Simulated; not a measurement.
# A breaking trace: apex to apex contact, between Cu (111) faces with pyramids, part 5 of 7

Wanted: the geometry, energy and conductance at each step of a pull.

DFT PBE, plane waves, PAW; relaxation of a junction, electrodes held but for their tips (the session's first sound run).

So far, conductance of the junction (G₀): step 3 (transmission between the leads, displacement 0 Å) 0.973; step 5 (displacement 0.3 Å) 0.919; step 7 (displacement 0.6 Å) 0.838; step 9 (displacement 0.9 Å) 0.667.

### 10. Relaxing the junction, displacement 1.2 Å

This step: DFT PBE, plane waves, PAW; relaxation of a junction, electrodes held but for their tips.

The electrodes are moved to a displacement of 1.2 Å, starting from the last relaxed geometry, with the added length put in thirds behind each tip atom and into one gap between the tips; the free atoms then relax.

The cell differs from the one that the last finished run ended in (c 21.779 → 22.079 Å).

File input.yaml:

```yaml
crystal:
  lattice:
    - [7.7003928471, 0.0, 0.0]
    - [3.8501964236, 6.6687358247, 0.0]
    - [0.0, 0.0, 22.0787417418]
  atoms:
    - { symbol: Cu, position: [0.722222222, 0.722222222, 0.0] }
    - { symbol: Cu, position: [0.722222222, 0.055555556, 0.0] }
    - { symbol: Cu, position: [0.722222222, 0.388888889, 0.0] }
    - { symbol: Cu, position: [0.055555556, 0.722222222, 0.0] }
    - { symbol: Cu, position: [0.055555556, 0.055555556, 0.0] }
    - { symbol: Cu, position: [0.055555556, 0.388888889, 0.0] }
    - { symbol: Cu, position: [0.388888889, 0.722222222, 0.0] }
    - { symbol: Cu, position: [0.388888889, 0.055555556, 0.0] }
    - { symbol: Cu, position: [0.388888889, 0.388888889, 0.0] }
    - { symbol: Cu, position: [0.833333333, 0.833333333, 0.094923049] }
    - { symbol: Cu, position: [0.833333333, 0.166666667, 0.094923049] }
    - { symbol: Cu, position: [0.833333333, 0.5, 0.094923049] }
    - { symbol: Cu, position: [0.166666667, 0.833333333, 0.094923049] }
    - { symbol: Cu, position: [0.166666667, 0.166666667, 0.094923049] }
    - { symbol: Cu, position: [0.166666667, 0.5, 0.094923049] }
    - { symbol: Cu, position: [0.5, 0.833333333, 0.094923049] }
    - { symbol: Cu, position: [0.5, 0.166666667, 0.094923049] }
    - { symbol: Cu, position: [0.5, 0.5, 0.094923049] }
    - { symbol: Cu, position: [0.944444444, 0.944444444, 0.189846097] }
    - { symbol: Cu, position: [0.944444444, 0.277777778, 0.189846097] }
    - { symbol: Cu, position: [0.944444444, 0.611111111, 0.189846097] }
    - { symbol: Cu, position: [0.277777778, 0.944444444, 0.189846097] }
    - { symbol: Cu, position: [0.277777778, 0.277777778, 0.189846097] }
    - { symbol: Cu, position: [0.277777778, 0.611111111, 0.189846097] }
    - { symbol: Cu, position: [0.611111111, 0.944444444, 0.189846097] }
    - { symbol: Cu, position: [0.611111111, 0.277777778, 0.189846097] }
    - { symbol: Cu, position: [0.611111111, 0.611111111, 0.189846097] }
    - { symbol: Cu, position: [0.392631612, 0.392631612, 0.280433028] }
    - { symbol: Cu, position: [0.714736776, 0.392631612, 0.280433028] }
    - { symbol: Cu, position: [0.392631612, 0.714736776, 0.280433028] }
    - { symbol: Cu, position: [0.5, 0.5, 0.376898699] }
    - { symbol: Cu, position: [0.5, 0.5, 0.528178252] }
    - { symbol: Cu, position: [0.607368388, 0.607368388, 0.624643923] }
    - { symbol: Cu, position: [0.285263224, 0.607368388, 0.624643923] }
    - { symbol: Cu, position: [0.607368388, 0.285263224, 0.624643923] }
    - { symbol: Cu, position: [0.388888889, 0.388888889, 0.715230854] }
    - { symbol: Cu, position: [0.388888889, 0.722222222, 0.715230854] }
    - { symbol: Cu, position: [0.388888889, 0.055555556, 0.715230854] }
    - { symbol: Cu, position: [0.722222222, 0.388888889, 0.715230854] }
    - { symbol: Cu, position: [0.722222222, 0.722222222, 0.715230854] }
    - { symbol: Cu, position: [0.722222222, 0.055555556, 0.715230854] }
    - { symbol: Cu, position: [0.055555556, 0.388888889, 0.715230854] }
    - { symbol: Cu, position: [0.055555556, 0.722222222, 0.715230854] }
    - { symbol: Cu, position: [0.055555556, 0.055555556, 0.715230854] }
    - { symbol: Cu, position: [0.5, 0.5, 0.810153902] }
    - { symbol: Cu, position: [0.5, 0.833333333, 0.810153902] }
    - { symbol: Cu, position: [0.5, 0.166666667, 0.810153902] }
    - { symbol: Cu, position: [0.833333333, 0.5, 0.810153902] }
    - { symbol: Cu, position: [0.833333333, 0.833333333, 0.810153902] }
    - { symbol: Cu, position: [0.833333333, 0.166666667, 0.810153902] }
    - { symbol: Cu, position: [0.166666667, 0.5, 0.810153902] }
    - { symbol: Cu, position: [0.166666667, 0.833333333, 0.810153902] }
    - { symbol: Cu, position: [0.166666667, 0.166666667, 0.810153902] }
    - { symbol: Cu, position: [0.611111111, 0.611111111, 0.905076951] }
    - { symbol: Cu, position: [0.611111111, 0.944444444, 0.905076951] }
    - { symbol: Cu, position: [0.611111111, 0.277777778, 0.905076951] }
    - { symbol: Cu, position: [0.944444444, 0.611111111, 0.905076951] }
    - { symbol: Cu, position: [0.944444444, 0.944444444, 0.905076951] }
    - { symbol: Cu, position: [0.944444444, 0.277777778, 0.905076951] }
    - { symbol: Cu, position: [0.277777778, 0.611111111, 0.905076951] }
    - { symbol: Cu, position: [0.277777778, 0.944444444, 0.905076951] }
    - { symbol: Cu, position: [0.277777778, 0.277777778, 0.905076951] }
kpoints:
  mp_grid: { grid: [2, 2, 1] }
scf:
  occupations: { method: fermi_dirac, width: 0.1 }
hamiltonian:
  xc: pbe
relax:
  constraints:
    - { sites: [0, 1, 2, 3, 4, 5, 6, 7, 8, 9, 10, 11, 12, 13, 14, 15, 16, 17, 18, 19, 20, 21, 22, 23, 24, 25, 26, 35, 36, 37, 38, 39, 40, 41, 42, 43, 44, 45, 46, 47, 48, 49, 50, 51, 52, 53, 54, 55, 56, 57, 58, 59, 60, 61] }
  f_tol: 0.05
  max_steps: 45
```

Command:

```bash
dft run input.yaml --threads 16 --pin off --max-ram 61440MiB --backend cuda --events-out ev --progress --plain --runs-dir out --max-vram 78GiB
```

Numbers of over 12 decimals in the logs are rounded to 6 here.

The program printed:

```text
[...]
Crystal: 62 atoms, lattice volume = 1133.785 Å³
Basis set: ecut = 420 eV, 22075 PW (Γ), exchange–correlation on 108×108×300 points (8 copies of the dense FFT grid, shifted against one another)
Bands: 707, of which v1, the nominal top of the filled ones, is band 589 counted from 1 (588 counted from 0)
Symmetry: 12 space group operations
[...]
k-points: 2 of 4
[...]
- { symbol: Cu, position: [0.055556, 0.055556, 0.0] }
    - { symbol: Cu, position: [0.055556, 0.388889, 0.0] }
    - { symbol: Cu, position: [0.388889, 0.722222, 0.0] }
    - { symbol: Cu, position: [0.388889, 0.055556, 0.0] }
    - { symbol: Cu, position: [0.388889, 0.388889, 0.0] }
    - { symbol: Cu, position: [0.833333, 0.833333, 0.094923049] }
[...]
- { symbol: Cu, position: [0.944444444, 0.277778, 0.905077] }
    - { symbol: Cu, position: [0.277778, 0.611111, 0.905077] }
    - { symbol: Cu, position: [0.277778, 0.944444, 0.905077] }
    - { symbol: Cu, position: [0.277778, 0.277778, 0.905077] }
[key lines of the parts left out:]
SCF converged after 5 iterations
```

The job ended after 5.1 s (1 × NVIDIA GB200 with 16 threads of Arm Neoverse V2, shared host; peak memory 1.5 GiB).

The largest force component on a free atom ends at 0.015 eV/Å, under the limit of 0.05. The apex atoms end 3.68 Å apart.

### 11. Transmission, displacement 1.2 Å

This step: DFT PBE, plane waves, PAW; transmission of a junction between electrodes.

The transmission is computed for this geometry in the same way.

File input.yaml:

```yaml
crystal:
  lattice:
    - [7.7003928471, 0.0, 0.0]
    - [3.8501964236, 6.6687358247, 0.0]
    - [0.0, 0.0, 22.0787417418]
  atoms:
    - { symbol: Cu, position: [0.722222222, 0.722222222, 0.0] }
    - { symbol: Cu, position: [0.722222222, 0.055555556, 0.0] }
    - { symbol: Cu, position: [0.722222222, 0.388888889, 0.0] }
    - { symbol: Cu, position: [0.055555556, 0.722222222, 0.0] }
    - { symbol: Cu, position: [0.0555555557, 0.0555555557, 0.0] }
    - { symbol: Cu, position: [0.0555555557, 0.3888888887, 0.0] }
    - { symbol: Cu, position: [0.388888889, 0.722222222, 0.0] }
    - { symbol: Cu, position: [0.3888888887, 0.0555555557, 0.0] }
    - { symbol: Cu, position: [0.388888889, 0.388888889, 0.0] }
    - { symbol: Cu, position: [0.8333333333, 0.8333333333, 0.094923049] }
    - { symbol: Cu, position: [0.833333333, 0.166666667, 0.094923049] }
    - { symbol: Cu, position: [0.833333333, 0.5, 0.094923049] }
    - { symbol: Cu, position: [0.166666667, 0.833333333, 0.094923049] }
    - { symbol: Cu, position: [0.1666666667, 0.1666666667, 0.094923049] }
    - { symbol: Cu, position: [0.166666667, 0.5, 0.094923049] }
    - { symbol: Cu, position: [0.5, 0.833333333, 0.094923049] }
    - { symbol: Cu, position: [0.5, 0.166666667, 0.094923049] }
    - { symbol: Cu, position: [0.5, 0.5, 0.094923049] }
    - { symbol: Cu, position: [0.9444444443, 0.9444444443, 0.189846097] }
    - { symbol: Cu, position: [0.944444444, 0.277777778, 0.189846097] }
    - { symbol: Cu, position: [0.9444444443, 0.6111111113, 0.189846097] }
    - { symbol: Cu, position: [0.277777778, 0.944444444, 0.189846097] }
    - { symbol: Cu, position: [0.277777778, 0.277777778, 0.189846097] }
    - { symbol: Cu, position: [0.277777778, 0.611111111, 0.189846097] }
    - { symbol: Cu, position: [0.6111111113, 0.9444444443, 0.189846097] }
    - { symbol: Cu, position: [0.611111111, 0.277777778, 0.189846097] }
    - { symbol: Cu, position: [0.611111111, 0.611111111, 0.189846097] }
    - { symbol: Cu, position: [0.391971317, 0.391971317, 0.2796009345] }
    - { symbol: Cu, position: [0.716057366, 0.391971317, 0.2796009345] }
    - { symbol: Cu, position: [0.391971317, 0.716057366, 0.2796009345] }
    - { symbol: Cu, position: [0.5, 0.5, 0.3690910536] }
    - { symbol: Cu, position: [0.5, 0.5, 0.5359858974] }
    - { symbol: Cu, position: [0.608028683, 0.608028683, 0.6254760165] }
    - { symbol: Cu, position: [0.283942634, 0.608028683, 0.6254760165] }
    - { symbol: Cu, position: [0.608028683, 0.283942634, 0.6254760165] }
    - { symbol: Cu, position: [0.388888889, 0.388888889, 0.715230854] }
    - { symbol: Cu, position: [0.388888889, 0.722222222, 0.715230854] }
    - { symbol: Cu, position: [0.3888888887, 0.0555555557, 0.715230854] }
    - { symbol: Cu, position: [0.722222222, 0.388888889, 0.715230854] }
    - { symbol: Cu, position: [0.722222222, 0.722222222, 0.715230854] }
    - { symbol: Cu, position: [0.722222222, 0.055555556, 0.715230854] }
    - { symbol: Cu, position: [0.0555555557, 0.3888888887, 0.715230854] }
    - { symbol: Cu, position: [0.055555556, 0.722222222, 0.715230854] }
    - { symbol: Cu, position: [0.0555555557, 0.0555555557, 0.715230854] }
    - { symbol: Cu, position: [0.5, 0.5, 0.810153902] }
    - { symbol: Cu, position: [0.5, 0.833333333, 0.810153902] }
    - { symbol: Cu, position: [0.5, 0.166666667, 0.810153902] }
    - { symbol: Cu, position: [0.833333333, 0.5, 0.810153902] }
    - { symbol: Cu, position: [0.8333333333, 0.8333333333, 0.810153902] }
    - { symbol: Cu, position: [0.833333333, 0.166666667, 0.810153902] }
    - { symbol: Cu, position: [0.166666667, 0.5, 0.810153902] }
    - { symbol: Cu, position: [0.166666667, 0.833333333, 0.810153902] }
    - { symbol: Cu, position: [0.1666666667, 0.1666666667, 0.810153902] }
    - { symbol: Cu, position: [0.611111111, 0.611111111, 0.905076951] }
    - { symbol: Cu, position: [0.6111111113, 0.9444444443, 0.905076951] }
    - { symbol: Cu, position: [0.611111111, 0.277777778, 0.905076951] }
    - { symbol: Cu, position: [0.9444444443, 0.6111111113, 0.905076951] }
    - { symbol: Cu, position: [0.9444444443, 0.9444444443, 0.905076951] }
    - { symbol: Cu, position: [0.944444444, 0.277777778, 0.905076951] }
    - { symbol: Cu, position: [0.277777778, 0.611111111, 0.905076951] }
    - { symbol: Cu, position: [0.277777778, 0.944444444, 0.905076951] }
    - { symbol: Cu, position: [0.277777778, 0.277777778, 0.905076951] }
kpoints:
  mp_grid: { grid: [4, 4, 1] }
scf:
  occupations: { method: fermi_dirac, width: 0.1 }
hamiltonian:
  xc: pbe
output:
  transmission:
    leads: [[53, 0]]
    e_range: [-0.42, 0.42]
    de: 0.035
    kmesh: [4, 4]
  write_potential: true
  write_density: true
  volumetric_format: npy
```

The program printed:

```text
[...]
Crystal: 62 atoms, lattice volume = 1133.785 Å³
Basis set: ecut = 420 eV, 22075 PW (Γ)
Bands: 707, of which v1, the nominal top of the filled ones, is band 589 counted from 1 (588 counted from 0)
Symmetry: 12 space group operations
[...]
k-points: 4 of 16
[...]
transmission: 112 of 112 steps passed
[...]
SCF converged after 11 iterations
[...]
--- Transmission ---
  basis      : 451 plane waves across, 28 finite elements along
  points     : 4, standing for a mesh of 4 x 4
  on the GPU : 4 of these points
[...]
filled         : 23.1 meV over the level at which it is neutral
    channels       : 7.312500e0 a spin
[...]
junction   : crystal 0 to crystal 0, -0.35 to 19.63 Å
    transmission   : 4.195551e-1 a spin
[...]
resistance     : 1.4046e-2 Ω µm² beyond half of each lead's own
```

Wall time 43 s (1 × NVIDIA GB200 with 16 threads); peak memory 4.9 GiB.

Transmission, one spin against energy, zero at the Fermi level:

```csv
energy (eV),"transmission, one spin"
-0.420,0.447
-0.315,0.516
-0.245,0.582
-0.140,0.663
-0.035,0.441
0.000,0.420
0.035,0.426
0.140,0.448
0.245,0.470
0.315,0.484
0.420,0.506
```

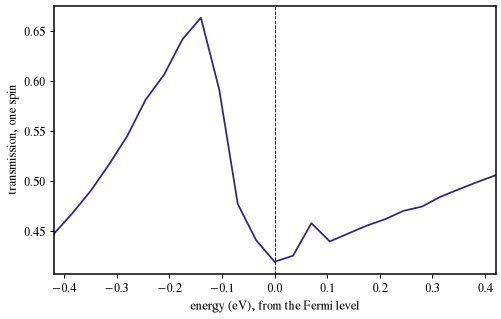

Transmission, one spin against energy.

The conductance is 0.443 G₀. The conductance is 0.66 times that of the last run that gave one. The lead's Hamiltonian steps by 32.3 meV, which the program calls too much for a lead. The largest term of the program's error estimate is 20 %, from band edges of the leads and from resonances.

### 12. Relaxing the junction, displacement 1.5 Å

This step: DFT PBE, plane waves, PAW; relaxation of a junction, electrodes held but for their tips.

The electrodes are moved to a displacement of 1.5 Å, starting from the last relaxed geometry, with the added length put in thirds behind each tip atom and into one gap between the tips; the free atoms then relax.

The cell differs from the one that the last finished run ended in (c 22.079 → 22.379 Å).

File input.yaml:

```yaml
crystal:
  lattice:
    - [7.7003928471, 0.0, 0.0]
    - [3.8501964236, 6.6687358247, 0.0]
    - [0.0, 0.0, 22.3787417418]
  atoms:
    - { symbol: Cu, position: [0.722222222, 0.722222222, 0.0] }
    - { symbol: Cu, position: [0.722222222, 0.055555556, 0.0] }
    - { symbol: Cu, position: [0.722222222, 0.388888889, 0.0] }
    - { symbol: Cu, position: [0.055555556, 0.722222222, 0.0] }
    - { symbol: Cu, position: [0.055555556, 0.055555556, 0.0] }
    - { symbol: Cu, position: [0.055555556, 0.388888889, 0.0] }
    - { symbol: Cu, position: [0.388888889, 0.722222222, 0.0] }
    - { symbol: Cu, position: [0.388888889, 0.055555556, 0.0] }
    - { symbol: Cu, position: [0.388888889, 0.388888889, 0.0] }
    - { symbol: Cu, position: [0.833333333, 0.833333333, 0.093650551] }
    - { symbol: Cu, position: [0.833333333, 0.166666667, 0.093650551] }
    - { symbol: Cu, position: [0.833333333, 0.5, 0.093650551] }
    - { symbol: Cu, position: [0.166666667, 0.833333333, 0.093650551] }
    - { symbol: Cu, position: [0.166666667, 0.166666667, 0.093650551] }
    - { symbol: Cu, position: [0.166666667, 0.5, 0.093650551] }
    - { symbol: Cu, position: [0.5, 0.833333333, 0.093650551] }
    - { symbol: Cu, position: [0.5, 0.166666667, 0.093650551] }
    - { symbol: Cu, position: [0.5, 0.5, 0.093650551] }
    - { symbol: Cu, position: [0.944444444, 0.944444444, 0.1873011] }
    - { symbol: Cu, position: [0.944444444, 0.277777778, 0.1873011] }
    - { symbol: Cu, position: [0.944444444, 0.611111111, 0.1873011] }
    - { symbol: Cu, position: [0.277777778, 0.944444444, 0.1873011] }
    - { symbol: Cu, position: [0.277777778, 0.277777778, 0.1873011] }
    - { symbol: Cu, position: [0.277777778, 0.611111111, 0.1873011] }
    - { symbol: Cu, position: [0.611111111, 0.944444444, 0.1873011] }
    - { symbol: Cu, position: [0.611111111, 0.277777778, 0.1873011] }
    - { symbol: Cu, position: [0.611111111, 0.611111111, 0.1873011] }
    - { symbol: Cu, position: [0.391971317, 0.391971317, 0.275852722] }
    - { symbol: Cu, position: [0.716057366, 0.391971317, 0.275852722] }
    - { symbol: Cu, position: [0.391971317, 0.716057366, 0.275852722] }
    - { symbol: Cu, position: [0.5, 0.5, 0.368611701] }
    - { symbol: Cu, position: [0.5, 0.5, 0.537737749] }
    - { symbol: Cu, position: [0.608028683, 0.608028683, 0.630496728] }
    - { symbol: Cu, position: [0.283942634, 0.608028683, 0.630496728] }
    - { symbol: Cu, position: [0.608028683, 0.283942634, 0.630496728] }
    - { symbol: Cu, position: [0.388888889, 0.388888889, 0.719048349] }
    - { symbol: Cu, position: [0.388888889, 0.722222222, 0.719048349] }
    - { symbol: Cu, position: [0.388888889, 0.055555556, 0.719048349] }
    - { symbol: Cu, position: [0.722222222, 0.388888889, 0.719048349] }
    - { symbol: Cu, position: [0.722222222, 0.722222222, 0.719048349] }
    - { symbol: Cu, position: [0.722222222, 0.055555556, 0.719048349] }
    - { symbol: Cu, position: [0.055555556, 0.388888889, 0.719048349] }
    - { symbol: Cu, position: [0.055555556, 0.722222222, 0.719048349] }
    - { symbol: Cu, position: [0.055555556, 0.055555556, 0.719048349] }
    - { symbol: Cu, position: [0.5, 0.5, 0.812698899] }
    - { symbol: Cu, position: [0.5, 0.833333333, 0.812698899] }
    - { symbol: Cu, position: [0.5, 0.166666667, 0.812698899] }
    - { symbol: Cu, position: [0.833333333, 0.5, 0.812698899] }
    - { symbol: Cu, position: [0.833333333, 0.833333333, 0.812698899] }
    - { symbol: Cu, position: [0.833333333, 0.166666667, 0.812698899] }
    - { symbol: Cu, position: [0.166666667, 0.5, 0.812698899] }
    - { symbol: Cu, position: [0.166666667, 0.833333333, 0.812698899] }
    - { symbol: Cu, position: [0.166666667, 0.166666667, 0.812698899] }
    - { symbol: Cu, position: [0.611111111, 0.611111111, 0.906349449] }
    - { symbol: Cu, position: [0.611111111, 0.944444444, 0.906349449] }
    - { symbol: Cu, position: [0.611111111, 0.277777778, 0.906349449] }
    - { symbol: Cu, position: [0.944444444, 0.611111111, 0.906349449] }
    - { symbol: Cu, position: [0.944444444, 0.944444444, 0.906349449] }
    - { symbol: Cu, position: [0.944444444, 0.277777778, 0.906349449] }
    - { symbol: Cu, position: [0.277777778, 0.611111111, 0.906349449] }
    - { symbol: Cu, position: [0.277777778, 0.944444444, 0.906349449] }
    - { symbol: Cu, position: [0.277777778, 0.277777778, 0.906349449] }
kpoints:
  mp_grid: { grid: [2, 2, 1] }
scf:
  occupations: { method: fermi_dirac, width: 0.1 }
hamiltonian:
  xc: pbe
relax:
  constraints:
    - { sites: [0, 1, 2, 3, 4, 5, 6, 7, 8, 9, 10, 11, 12, 13, 14, 15, 16, 17, 18, 19, 20, 21, 22, 23, 24, 25, 26, 35, 36, 37, 38, 39, 40, 41, 42, 43, 44, 45, 46, 47, 48, 49, 50, 51, 52, 53, 54, 55, 56, 57, 58, 59, 60, 61] }
  f_tol: 0.05
  max_steps: 45
```

The program printed:

```text
[...]
Crystal: 62 atoms, lattice volume = 1149.191 Å³
Basis set: ecut = 420 eV, 22485 PW (Γ), exchange–correlation on 108×108×300 points (8 copies of the dense FFT grid, shifted against one another)
Bands: 707, of which v1, the nominal top of the filled ones, is band 589 counted from 1 (588 counted from 0)
Symmetry: 12 space group operations
[...]
k-points: 2 of 4
[...]
- { symbol: Cu, position: [0.388889, 0.055556, 2.0967741678228562e-10] }
    - { symbol: Cu, position: [0.388888889, 0.388889, 2.0967741678228562e-10] }
    - { symbol: Cu, position: [0.833333, 0.833333, 0.093651] }
    - { symbol: Cu, position: [0.833333333, 0.166667, 0.093651] }
    - { symbol: Cu, position: [0.833333, 0.500000, 0.093651] }
[...]
- { symbol: Cu, position: [0.944444, 0.277777778, 0.906349] }
    - { symbol: Cu, position: [0.277778, 0.611111, 0.906349] }
    - { symbol: Cu, position: [0.277778, 0.944444, 0.906349] }
    - { symbol: Cu, position: [0.277778, 0.277778, 0.906349] }
[key lines of the parts left out:]
SCF converged after 6 iterations
```

Wall time 3.7 s (1 × NVIDIA GB200 with 16 threads); peak memory 1.5 GiB; 8.5 s of CPU time.

The largest force component on a free atom ends at 0.007 eV/Å, under the limit of 0.05. The apex atoms end 4.06 Å apart.

(Part 5 of 7 ends here.)

[Logs are printed without paths, hosts, clocks, repeated set-up lines and the standing remarks that a program may print on its own settings, such as how far it seeks lower states.]

[Hosts, paths, dates, database ids (printed as entryN), source tags and the programs' standing remarks are cut or masked in the printed files.]
